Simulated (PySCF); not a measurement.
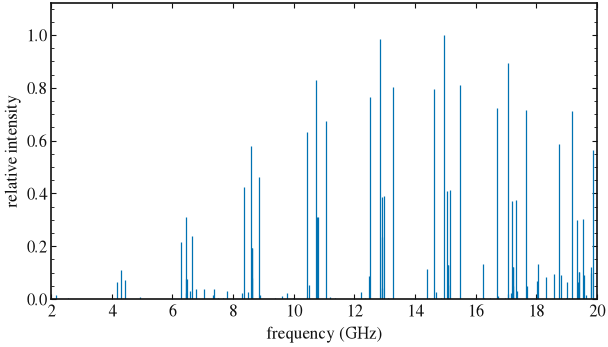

Simulated rotational absorption lines between 2 and 20 GHz at 1.5 K: rigid rotor with the equilibrium constants and dipole of one optimised conformer (PBE0-D3(BJ)/def2-SVP, PySCF), commonest isotopes; no centrifugal distortion, hyperfine structure, internal rotation or nuclear-spin weights; lines within 1 MHz of each other are summed.

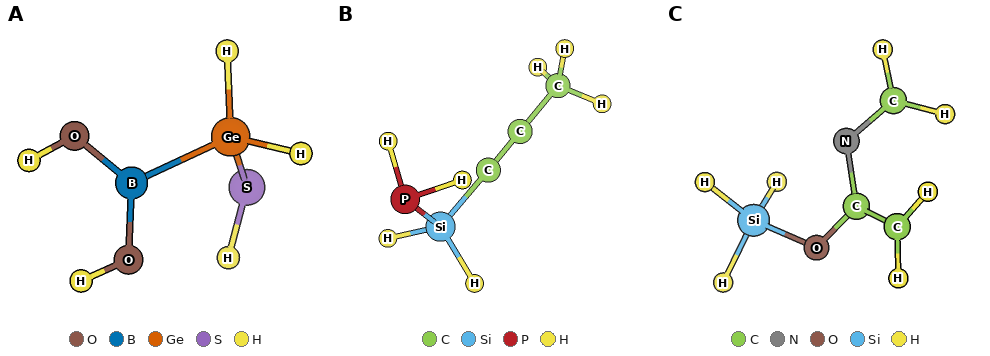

Which molecule gives this spectrum? The candidates are drawn in the second picture.

Answer. Structure B, C₃H₇PSi, SMILES CC#C[SiH2]P. Rotational constants A, B, C = 7.474, 1.138, 1.014 GHz, |μa|, |μb|, |μc| = 2.40, 0.83, 0.00 D.

Note: coarse grid, loose stop and no frequency check, small forces are noise and the end may be a saddle.

Run times: 3 timed runs behind this (PBE0-D3(BJ)/def2-SVP geometry optimisation; inputs of 10 to 13 atoms) needed 21 to 96 s of wall time each, on one thread of Arm Neoverse V1 or Arm Neoverse V2. The hosts were shared, so the times are rough.
